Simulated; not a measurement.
# SbC: candidate structures

Which of 2 starting structures gives the lowest energy for SbC? Each is relaxed alike.

Method: DFT PBE, scalar-relativistic, plane waves, PAW.

6 further runs of the same task are left out: 2 that didn't finish, 4 set aside as unsound or not needed.

## (1) Starting point

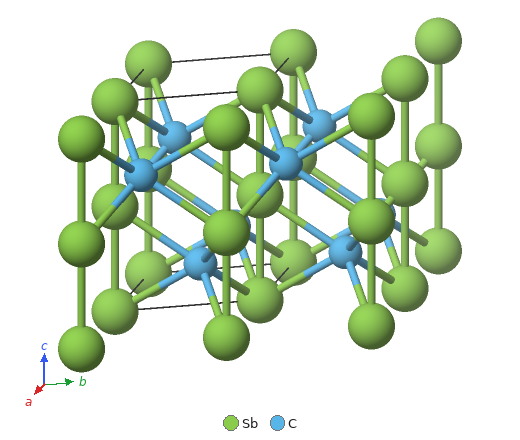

The starting structure, seen slightly off an axis (antimony green, carbon blue). 2×2×1 cells are drawn. Atoms on the faces are drawn again on the opposite ones.

Coordinates:

```
CELL_PARAMETERS angstrom
3.75194 0.00000 0.00000
-1.87597 3.24927 0.00000
0.00000 0.00000 5.35991
ATOMIC_POSITIONS crystal
Sb 0.00000 0.00000 0.00000
Sb 0.00000 0.00000 0.50000
C 0.33333 0.66667 0.25000
C 0.66667 0.33333 0.75000
```

This is candidate A: nickel arsenide type (P6_3/mmc, No. 194).

## (2) Probe: one point at the start (candidate A)

The input, input.yaml:

```yaml
crystal:
  lattice:
    - [3.7519370362, 0.0, 0.0]
    - [-1.8759685181, 3.2492727867, 0.0]
    - [0.0, 0.0, 5.3599105012]
  atoms:
    - { symbol: Sb, position: [0.0, 0.0, 0.0] }
    - { symbol: Sb, position: [0.0, 0.0, 0.5] }
    - { symbol: C, position: [0.3333333333, 0.6666666667, 0.25] }
    - { symbol: C, position: [0.6666666667, 0.3333333333, 0.75] }
basis:
  ecutwfc: 420
kpoints:
  mp_grid: { grid: [6, 6, 4] }
hamiltonian:
  xc: pbe
scf:
  occupations: { method: gaussian, width: 0.1 }
  lower_state_search: "off"
output:
  forces: true
  stress: true
  eigenvalues: true
```

Run with:

```
> dft run input.yaml --threads 1 --pin off --max-ram 2560MiB --backend cpu --events-out ev --progress --plain --runs-dir out
```

Output, shortened:

```text
[...]
SCF converged after 7 iterations
Free energy (F): -13462.445084 eV
[...]
E sigma→0 (E₀):  -13462.438494 eV
Entropy (-TS):   -0.013181 eV (-3.295 meV/atom)
Fermi energy:    11.848788 eV
[...]
--- Forces (eV/Å), atoms counted from 1 ---
  atom   1  Sb     0.00000000     0.00000000    -0.00000000
  atom   2  Sb     0.00000000    -0.00000000     0.00000000
  atom   3  C      0.00000000     0.00000000     0.00000000
  atom   4  C      0.00000000    -0.00000000     0.00000000
[...]
--- Stress (GPa, compression-positive) ---
      -13.424619       0.000000       0.000000
       -0.000000     -13.424619       0.000000
        0.000000       0.000000      37.589873
  P = ⅓ Tr σ = 3.5802 GPa (35.802 kbar)
--- Band table (eV; the first three rows and the last of 21) ---
  k-point 0: bands = ["-18.2616", "-17.9553", "-17.9553", "-17.7927", "-17.7927", "-17.7675", "-17.7675", "-17.7340", "-17.7340", "-17.6304", "-3.1811", "0.9797", "2.7078", "7.9849", "9.2788", "9.2788", "10.0042", "10.5741", "10.5741", "11.7926", "14.8734", "14.8734", "15.0941"]
[...]
```

It took 6.2 s on 1 thread of an x86-64 CPU, shared host; peak memory 0.35 GiB.

The probe gives pressure 3.6 GPa, largest force 0.00 eV/Å, gap on this mesh none (metal). The gap decides the next run's mesh: 15×15×10 points.

## (3) Full relaxation (candidate A)

Changes to input.yaml since step 2:

```diff
@@ -13,3 +13,3 @@
 kpoints:
-  mp_grid: { grid: [6, 6, 4] }
+  mp_grid: { grid: [15, 15, 10] }
 hamiltonian:
@@ -18,3 +18,2 @@
   occupations: { method: gaussian, width: 0.1 }
-  lower_state_search: "off"
 output:
@@ -23 +22,6 @@
   eigenvalues: true
+relax:
+  adjacent_minimum: "off"
+  f_tol: 0.01
+  max_steps: 80
+  cell: { stress_tol: 0.05 }
```

Run with:

```
> dft run input.yaml --threads 1 --pin off --max-ram 2560MiB --backend cpu --events-out ev --progress --plain --runs-dir out
```

Output:

```text
Warning: RAYON_NUM_THREADS=1 ignored (pool sized by the plan → 1); use --threads N
Engine: dft, x86_64-unknown-linux-gnu
Pseudopotentials: kind: paw
Pseudopotential: Sb, paw, valence charge 15, recommended cutoff 420 eV (normal), Sb.paw
Pseudopotential: C, paw, valence charge 4, recommended cutoff 420 eV (normal), C.paw
Functional definition: PBE
  parameter kappa = 0.804
  parameter beta = 0.06672455060314922
  exchange = pbe_x(kappa = kappa, mu = beta*pi^2/3)
  correlation = pbe_c(beta = beta)
Crystal: 4 atoms, lattice volume = 65.343 Å³
Basis set: ecut = 420 eV, 1277 PW (Γ), exchange–correlation on 54×54×72 points (8 copies of the dense FFT grid, shifted against one another)
Bands: 23, of which v1, the nominal top of the filled ones, is band 19 counted from 1 (18 counted from 0)
Symmetry: 24 space group operations
Space group: P63/mmc (ITA 194), of the structure as read, at distance tolerance 4.0e-5 Å
k-points: 162 of 2250
Non-local potential: Sb, projectors of the file, l = 0: 2, l = 1: 2, l = 2: 2, l = 3: 2
Non-local potential: C, projectors of the file, l = 0: 2, l = 1: 2, l = 2: 1
PAW form: soft (Blöchl's): semilocal exchange-correlation on the pseudo side does not see the compensation charge
PAW one-centre angular grid: Sb, 590 points (default); XC on 64 Gauss nodes
PAW one-centre angular grid: C, 110 points (default); XC on 64 Gauss nodes
Initial density: superposition of atomic densities (neutral atoms: chi_scale 0, normalization atom), corrected by the library's trained network
Initial wavefunctions: pseudopotential atomic-orbital guess
Functional: x = pbe(κ = 0.804, μ = 0.2195149727645171), c = pbe(β = 0.06672455060314922)
SCF iter   1: F=—  HF=-13462.509345 eV  |F-HF|=—  |Δ(HF+E_count)|=         —  Δρ=5.70e-3  dr2=1.78e-2  ethr=1.77e-3  ⟨swp⟩=5.7  Hψ=17233  notcnv=0
preconditioner: auto → Kerker (q_TF=auto, 2.493 Å⁻¹)  [metal: Δε(μ)=0.018 eV  Ē_g=8.411 eV  σ=0.100 eV  W_gap=0.10  n_scr=22 (ndim 8)  ℏωp=19.5 eV  f_vac=0.003  D(μ)=1.25/eV (n_scr^D=2)]
SCF iter   2: F=—  HF=-13462.506010 eV  |F-HF|=—  |Δ(HF+E_count)|=   3.33e-3  Δρ=3.11e-3  dr2=4.53e-3  ethr=4.68e-5  ⟨swp⟩=1.2  Hψ=5091  notcnv=0
SCF iter   3: F=—  HF=-13462.505265 eV  |F-HF|=—  |Δ(HF+E_count)|=   7.45e-4  Δρ=7.48e-4  dr2=5.37e-4  ethr=1.19e-5  ⟨swp⟩=1.2  Hψ=3897  notcnv=0
SCF iter   4: F=—  HF=-13462.505183 eV  |F-HF|=—  |Δ(HF+E_count)|=   8.19e-5  Δρ=2.80e-4  dr2=5.72e-5  ethr=1.41e-6  ⟨swp⟩=2.5  Hψ=5060  notcnv=0
SCF iter   5: F=—  HF=-13462.505212 eV  |F-HF|=—  |Δ(HF+E_count)|=   2.95e-5  Δρ=6.79e-5  dr2=4.13e-6  ethr=1.51e-7  ⟨swp⟩=2.5  Hψ=5848  notcnv=0
SCF iter   6: F=—  HF=-13462.505218 eV  |F-HF|=—  |Δ(HF+E_count)|=   5.33e-6  Δρ=2.22e-5  dr2=3.27e-7  ethr=1.09e-8  ⟨swp⟩=2.0  Hψ=5171  notcnv=0
SCF iter   7: F=-13462.505218 eV  HF=-13462.505218 eV  |F-HF|=9.25e-9  |Δ(HF+E_count)|=   6.54e-7  Δρ=3.69e-6  dr2=6.78e-9  ethr=2.63e-10  ⟨swp⟩=5.9  Hψ=16301  notcnv=0
SCF 1 converged in 7 iterations: F = -13462.505218 eV  dr2 = 6.78e-9
relax step   1: F+E_penalty+E_count = -13462.50521838 eV  Δ(F+E_penalty+E_count) = +0.000e0 eV  max|allowed force component| = 2.220e-16 eV/Å  Δτ_max = 0.0000 Å  P = +3.681 GPa  Ω = 65.343 Å³  (7 SCF iters, dr2 threshold 1.00e-7 eV, accepted)
Crystal: 4 atoms, lattice volume = 65.912 Å³
Basis set: ecut = 420 eV, 1303 PW (Γ), exchange–correlation on 54×54×72 points (8 copies of the dense FFT grid, shifted against one another)
Initial density: handed on by an earlier stage of this run
Initial wavefunctions: those handed on with the density
iter 1 solved again at ethr=4.51e-5 eV; its pass at ethr=3.10e-3 eV (dr2=1.71e-2 eV) is discarded
SCF iter   1: F=—  HF=-13463.338669 eV  |F-HF|=—  |Δ(HF+E_count)|=         —  Δρ=5.32e-3  dr2=1.78e-2  ethr=4.51e-5  ⟨swp⟩=1.8  Hψ=23353  notcnv=0
preconditioner: auto → Kerker (q_TF=auto, 2.489 Å⁻¹)  [metal: Δε(μ)=0.051 eV  Ē_g=8.402 eV  σ=0.100 eV  W_gap=0.28  n_scr=22 (ndim 8)  ℏωp=19.4 eV  f_vac=0.001  D(μ)=0.98/eV (n_scr^D=2)]
SCF iter   2: F=—  HF=-13463.336544 eV  |F-HF|=—  |Δ(HF+E_count)|=   2.13e-3  Δρ=3.16e-3  dr2=5.89e-3  ethr=4.51e-5  ⟨swp⟩=1.2  Hψ=3764  notcnv=0
SCF iter   3: F=—  HF=-13463.335879 eV  |F-HF|=—  |Δ(HF+E_count)|=   6.64e-4  Δρ=7.30e-4  dr2=4.16e-4  ethr=1.55e-5  ⟨swp⟩=1.1  Hψ=3836  notcnv=0
SCF iter   4: F=—  HF=-13463.335936 eV  |F-HF|=—  |Δ(HF+E_count)|=   5.63e-5  Δρ=2.40e-4  dr2=3.60e-5  ethr=1.10e-6  ⟨swp⟩=2.0  Hψ=4541  notcnv=0
SCF iter   5: F=—  HF=-13463.335946 eV  |F-HF|=—  |Δ(HF+E_count)|=   1.08e-5  Δρ=4.98e-5  dr2=2.01e-6  ethr=9.47e-8  ⟨swp⟩=2.0  Hψ=5088  notcnv=0
SCF iter   6: F=-13463.335949 eV  HF=-13463.335949 eV  |F-HF|=2.20e-7  |Δ(HF+E_count)|=   2.00e-6  Δρ=1.65e-5  dr2=1.95e-7  ethr=1.05e-9  ⟨swp⟩=6.2  Hψ=16645  notcnv=0
SCF 2 converged in 6 iterations: F = -13463.335949 eV  dr2 = 1.95e-7
relax step   2: F+E_penalty+E_count = -13463.33594872 eV  Δ(F+E_penalty+E_count) = -8.307e-1 eV  max|allowed force component| = 9.021e-17 eV/Å  Δτ_max = 0.0000 Å  P = -1.837 GPa  Ω = 65.912 Å³  energy of the carried Pulay correction = -8.740e-4 eV  (6 SCF iters, dr2 threshold 4.00e-7 eV, accepted)
Crystal: 4 atoms, lattice volume = 62.198 Å³
Basis set: ecut = 420 eV, 1213 PW (Γ), exchange–correlation on 54×54×72 points (8 copies of the dense FFT grid, shifted against one another)
iter 1 solved again at ethr=3.28e-4 eV; its pass at ethr=3.10e-3 eV (dr2=1.25e-1 eV) is discarded
SCF iter   1: F=—  HF=-13464.135732 eV  |F-HF|=—  |Δ(HF+E_count)|=         —  Δρ=1.25e-2  dr2=1.25e-1  ethr=3.28e-4  ⟨swp⟩=1.0  Hψ=22867  notcnv=0
preconditioner: auto → Kerker (q_TF=auto, 2.513 Å⁻¹)  [metal: Δε(μ)=0.018 eV  Ē_g=8.807 eV  σ=0.100 eV  W_gap=0.10  n_scr=22 (ndim 8)  ℏωp=20.0 eV  f_vac=0.000  D(μ)=1.13/eV (n_scr^D=2)]
SCF iter   2: F=—  HF=-13464.109634 eV  |F-HF|=—  |Δ(HF+E_count)|=   2.61e-2  Δρ=5.39e-3  dr2=1.90e-2  ethr=3.28e-4  ⟨swp⟩=2.0  Hψ=4969  notcnv=0
SCF iter   3: F=—  HF=-13464.106360 eV  |F-HF|=—  |Δ(HF+E_count)|=   3.27e-3  Δρ=1.97e-3  dr2=2.20e-3  ethr=5.01e-5  ⟨swp⟩=2.0  Hψ=4457  notcnv=0
SCF iter   4: F=—  HF=-13464.106359 eV  |F-HF|=—  |Δ(HF+E_count)|=   1.05e-6  Δρ=3.37e-4  dr2=5.98e-5  ethr=5.79e-6  ⟨swp⟩=2.3  Hψ=4942  notcnv=0
SCF iter   5: F=—  HF=-13464.106290 eV  |F-HF|=—  |Δ(HF+E_count)|=   6.92e-5  Δρ=7.89e-5  dr2=3.65e-6  ethr=1.57e-7  ⟨swp⟩=2.1  Hψ=5089  notcnv=0
SCF iter   6: F=-13464.106292 eV  HF=-13464.106292 eV  |F-HF|=1.19e-7  |Δ(HF+E_count)|=   2.11e-6  Δρ=1.97e-5  dr2=2.42e-7  ethr=1.05e-9  ⟨swp⟩=7.0  Hψ=18178  notcnv=0
SCF 3 converged in 6 iterations: F = -13464.106292 eV  dr2 = 2.42e-7
relax step   3: F+E_penalty+E_count = -13464.10629239 eV  Δ(F+E_penalty+E_count) = -7.703e-1 eV  max|allowed force component| = 3.701e-17 eV/Å  Δτ_max = 0.0000 Å  P = -0.855 GPa  Ω = 62.198 Å³  energy of the carried Pulay correction = +2.954e-3 eV  (6 SCF iters, dr2 threshold 4.00e-7 eV, accepted)
[... 11 lines left out ...]
relax step   4: F+E_penalty+E_count = -13464.23855788 eV  Δ(F+E_penalty+E_count) = -1.323e-1 eV  max|allowed force component| = 1.249e-16 eV/Å  Δτ_max = 0.0000 Å  P = -3.476 GPa  Ω = 62.105 Å³  energy of the carried Pulay correction = +2.792e-3 eV  (6 SCF iters, dr2 threshold 4.00e-7 eV, accepted)
[... 11 lines left out ...]
relax step   5: F+E_penalty+E_count = -13464.26401584 eV  Δ(F+E_penalty+E_count) = -2.546e-2 eV  max|allowed force component| = 1.411e-16 eV/Å  Δτ_max = 0.0000 Å  P = +0.236 GPa  Ω = 60.308 Å³  energy of the carried Pulay correction = +4.950e-3 eV  (6 SCF iters, dr2 threshold 4.00e-7 eV, accepted)
[... 8 lines left out ...]
relax step   6: F+E_penalty+E_count = -13464.26403202 eV  Δ(F+E_penalty+E_count) = -1.618e-5 eV  max|allowed force component| = 7.401e-17 eV/Å  Δτ_max = 0.0000 Å  P = -0.018 GPa  Ω = 60.460 Å³  energy of the carried Pulay correction = +4.774e-3 eV  (4 SCF iters, dr2 threshold 3.81e-7 eV, accepted)
[... 11 lines left out ...]
relax step   7: F+E_penalty+E_count = -13464.27257410 eV  Δ(F+E_penalty+E_count) = -8.542e-3 eV  max|allowed force component| = 7.401e-17 eV/Å  Δτ_max = 0.0000 Å  P = +0.134 GPa  Ω = 60.460 Å³  stress off target by 6.42e-1 GPa  SCF on the basis re-selected at this cell (its energy is not comparable with the rows above)  (6 SCF iters)
[... 9 lines left out ...]
relax step   8: F+E_penalty+E_count = -13464.27274171 eV  Δ(F+E_penalty+E_count) = -1.676e-4 eV  max|allowed force component| = 1.480e-16 eV/Å  Δτ_max = 0.0000 Å  P = +0.014 GPa  Ω = 60.487 Å³  energy of the carried Pulay correction = -3.749e-5 eV  (4 SCF iters, dr2 threshold 4.00e-7 eV, accepted)
iter 1 solved again at ethr=1.97e-7 eV; its pass at ethr=3.10e-3 eV (dr2=7.47e-5 eV) is discarded
SCF iter   1: F=—  HF=-13464.272781 eV  |F-HF|=—  |Δ(HF+E_count)|=         —  Δρ=9.21e-6  dr2=4.52e-8  ethr=1.97e-7  ⟨swp⟩=2.6  Hψ=25266  notcnv=0
eigensolver tolerance schedule: the retry pair's looser diagonalisation over-reported the residual by 1653.22 of it (diagonalisation noise at 0.12 of the residual, at the tolerance the schedule requests for it); recorded, not acted on — ethr = c·dr2/N_el stays at c = 1.0e-1
preconditioner: auto → Kerker (q_TF=auto, 2.525 Å⁻¹)  [metal: Δε(μ)=0.014 eV  Ē_g=8.958 eV  σ=0.100 eV  W_gap=0.08  n_scr=22 (ndim 8)  ℏωp=20.3 eV  f_vac=0.000  D(μ)=0.99/eV (n_scr^D=2)]
SCF iter   2: F=—  HF=-13464.272778 eV  |F-HF|=—  |Δ(HF+E_count)|=   3.57e-6  Δρ=6.22e-6  dr2=2.75e-8  ethr=1.19e-10  ⟨swp⟩=2.9  Hψ=7343  notcnv=0
SCF iter   3: F=—  HF=-13464.272778 eV  |F-HF|=—  |Δ(HF+E_count)|=   1.06e-8  Δρ=3.22e-6  dr2=8.62e-9  ethr=7.23e-11  ⟨swp⟩=2.0  Hψ=4576  notcnv=0
SCF iter   4: F=—  HF=-13464.272778 eV  |F-HF|=—  |Δ(HF+E_count)|=   2.99e-9  Δρ=1.51e-6  dr2=1.36e-9  ethr=2.27e-11  ⟨swp⟩=2.0  Hψ=4775  notcnv=0
SCF iter   5: F=—  HF=-13464.272778 eV  |F-HF|=—  |Δ(HF+E_count)|=  2.15e-10  Δρ=7.05e-7  dr2=3.70e-10  ethr=3.58e-12  ⟨swp⟩=3.0  Hψ=7046  notcnv=0
SCF iter   6: F=-13464.272778 eV  HF=-13464.272778 eV  |F-HF|=3.64e-12  |Δ(HF+E_count)|=  6.55e-11  Δρ=8.36e-8  dr2=4.59e-12  ethr=1.00e-12  ⟨swp⟩=3.8  Hψ=13843  notcnv=0
SCF 9 converged in 6 iterations: F = -13464.272778 eV  dr2 = 4.59e-12
relax step   9: F+E_penalty+E_count = -13464.27277779 eV  Δ(F+E_penalty+E_count) = -3.608e-5 eV  max|allowed force component| = 1.133e-16 eV/Å  Δτ_max = 0.0000 Å  P = +0.015 GPa  Ω = 60.487 Å³  stress off target by 3.45e-2 GPa  SCF on the basis re-selected at this cell (its energy is not comparable with the rows above)  (6 SCF iters)
basis re-selected at this cell: Δ(F+E_penalty+E_count) = -3.608e-5 eV, ΔP = +0.001 GPa vs the last step (what re-selecting the basis moved, of the pressure what is left beyond the Pulay correction that the steps carried, after the strain that the cell walked since its last selection, with what the two solves' SCF thresholds leave and, on support functions, any second-order correction that the steps lacked; it is no measure of the basis error at this ecutwfc). This SCF's stress stands 3.45e-2 GPa from its target on what of the cell is left free (relax.cell.stress_tol is 5.00e-2 GPa) and its largest allowed force component is 1.13e-16 eV/Å (relax.f_tol is 1.00e-2 eV/Å): within both
SCF converged after 6 iterations
Free energy (F): -13464.272778 eV
Harris-Foulkes:  -13464.272778 eV  (|F-HF|=3.64e-12)
Internal energy: -13464.267817 eV  (E = F + TS)
E sigma→0 (E₀):  -13464.270298 eV
Entropy (-TS):   -0.004960 eV (-1.240 meV/atom)
Fermi energy:    13.271434 eV
--- Per-component energies (eV) ---
  E_band       = -203.268769
  E_kinetic    = 581.443516
  E_local      = -2815.844384  (includes V_loc(G=0)·N_el)
  E_nonlocal   = 780.611428
  E_hartree    = 1280.901194
  E_xc         = -371.941040
  E_vxc        = -310.350842  (∫ρ·V_xc dr)
  E_paw        = -9348.166801  (= ΣΔE_a)
  E_vpaw       = -1000.930857  (= ΣTr[D̂ρ^β])
  E_aug_tail   = 0.000006  (compensation charges beyond the density's cutoff)
  E_ewald      = -3571.271737
  E_smearing   = -0.004960  (= −TS)
  E_closure    = 0.000000  (closes the sum)
  Σ components = -13464.272778   (vs F -13464.272778, Δ=0.00e0)
--- Forces (eV/Å), atoms counted from 1 ---
  atom   1  Sb     0.00000000    -0.00000000     0.00000000
  atom   2  Sb     0.00000000     0.00000000     0.00000000
  atom   3  C      0.00000000     0.00000000     0.00000000
  atom   4  C     -0.00000000    -0.00000000    -0.00000000
  max |Σ_I F_I| component: 2.78e-17 eV/Å
--- Stress (GPa, compression-positive) ---
        0.004543       0.000000       0.000000
        0.000000       0.004543       0.000000
        0.000000       0.000000       0.034454
  P = ⅓ Tr σ = 0.0145 GPa (0.145 kbar)
--- Band table (eV; the first three rows and the last of 162) ---
  k-point 0: bands = ["-16.5929", "-16.4640", "-16.4640", "-16.4543", "-16.4543", "-16.4491", "-16.4491", "-16.3935", "-16.3834", "-16.3834", "-2.3312", "1.3277", "1.8443", "10.8800", "10.9818", "11.9245", "11.9245", "12.7144", "12.7144", "14.3825", "17.4067", "17.5905", "17.5905"]
  k-point 1: bands = ["-16.5881", "-16.4637", "-16.4637", "-16.4545", "-16.4545", "-16.4475", "-16.4475", "-16.3984", "-16.3850", "-16.3850", "-2.2918", "0.8125", "2.4254", "10.0407", "11.7394", "11.9453", "11.9453", "12.6978", "12.6978", "14.3755", "17.3892", "17.5754", "17.5754"]
  k-point 2: bands = ["-16.5740", "-16.4630", "-16.4630", "-16.4552", "-16.4552", "-16.4429", "-16.4429", "-16.4126", "-16.3897", "-16.3897", "-2.1737", "0.1724", "3.2616", "9.0922", "12.0053", "12.0053", "12.4471", "12.6482", "12.6482", "14.3468", "17.3526", "17.5372", "17.5372"]
  k-point 161: bands = ["-16.4527", "-16.4527", "-16.4437", "-16.4437", "-16.4429", "-16.4429", "-16.4258", "-16.4258", "-16.4234", "-16.4234", "2.8414", "2.8414", "3.4738", "3.4738", "6.8903", "6.8903", "11.6828", "11.6828", "11.9761", "11.9761", "13.6779", "13.6779", "18.8336"]
--- Relaxed structure (7 steps of the walk, 7 accepted, 2 SCFs on fresh bases) ---
  F+E_penalty+E_count = -13464.27277779 eV   max|allowed force component| = 1.133e-16 eV/Å   (the final SCF, on the basis selected at the relaxed cell)
  cell:  # Å, volume = 60.4872 Å³
    - [3.3934105236130105, 0.0, 0.0]
    - [-1.6967052618065053, 2.938779718918321, 0.0]
    - [0.0, 0.0, 6.065404143845065]
  atoms:
    - { symbol: Sb, position: [1.203115947769196e-33, 4.692417778944277e-35, -6.550127644239364e-37] }
    - { symbol: Sb, position: [1.0031482622239792e-33, 5.4333258493039e-35, 0.5] }
    - { symbol: C, position: [0.33333333333333326, 0.6666666666666665, 0.25] }
    - { symbol: C, position: [0.6666666666666666, 0.33333333333333326, 0.7500000000000002] }
```

Wall time 4.1 min (1 thread of an x86-64 CPU, shared host); peak memory 0.5 GiB.

Relaxation path:

| step | energy from step 1 (eV/cell) | largest force component (eV/Å) | pressure (GPa) | volume (Å³) |
| --- | --- | --- | --- | --- |
| 1 | 0.0000 | 0.0000 | 3.68 | 65.34 |
| 2 | -0.8307 | 0.0000 | -1.84 | 65.91 |
| 3 | -1.6011 | 0.0000 | -0.86 | 62.20 |
| 4 | -1.7333 | 0.0000 | -3.48 | 62.10 |
| 5 | -1.7588 | 0.0000 | 0.24 | 60.31 |
| 6 | -1.7588 | 0.0000 | -0.02 | 60.46 |
| 7 | -1.7674 | 0.0000 | 0.13 | 60.46 |
| 8 | -1.7675 | 0.0000 | 0.01 | 60.49 |
| 9 | -1.7676 | 0.0000 | 0.01 | 60.49 |

Step 1 is the start. Steps 7, 9 each repeat the geometry before them on a plane-wave basis chosen anew, so the energy can jump there without any move.

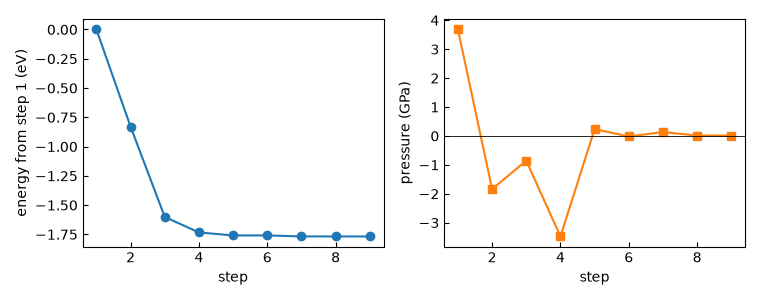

Energy and pressure along the relaxation.

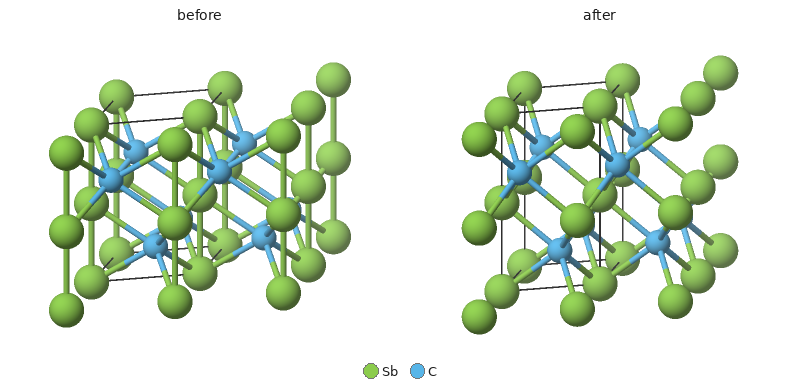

Before and after, at one scale.

|  | before | after | change |
| --- | --- | --- | --- |
| a (Å) | 3.752 | 3.393 | -9.6 % |
| b (Å) | 3.752 | 3.393 | -9.6 % |
| c (Å) | 5.360 | 6.065 | +13.2 % |
| volume (Å³/atom) | 16.34 | 15.12 | -7.4 % |
| shortest distance (Å) | 2.547 | 2.477 | -2.7 % |
| space group (0.01 Å) | P6_3/mmc | P6_3/mmc | same |

Forces and stress were held to the start's 24 operations: a distortion of lower symmetry was not tested.

(Continued in part 2 of 3.)
